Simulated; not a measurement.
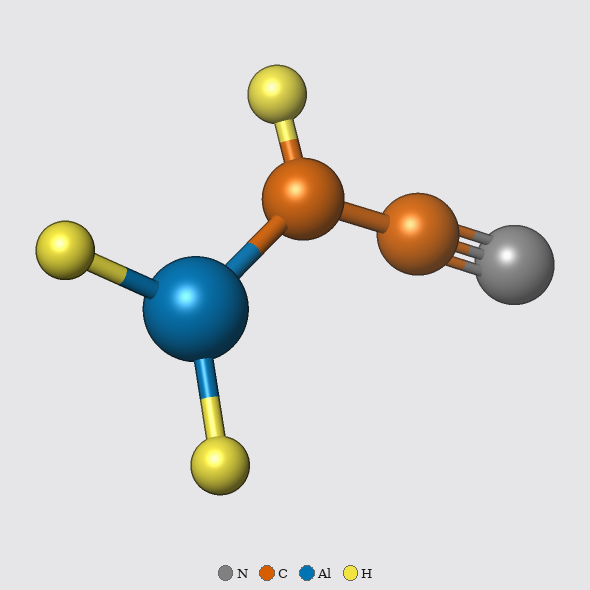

The species has charge −1 and is a spin singlet. The geometry was computed by an optimisation with PBE0-D4/def2-TZVPD. No frequency run is at hand to confirm it as a minimum. Properties computed with RKS PBE0-D4/def2-TZVPPD.

Question: Give the dispersion correction at this level.

Answer: −12.0 kJ/mol.

Question: Estimate the HOMO energy (Kohn–Sham orbital).

Answer: −0.85 eV.

Time and hardware: the PBE0-D4/def2-TZVPPD run behind this (7 atoms in its input) took 3.4 s on 2 threads of Arm Neoverse V1. The host was shared with other jobs. The program was a development build.
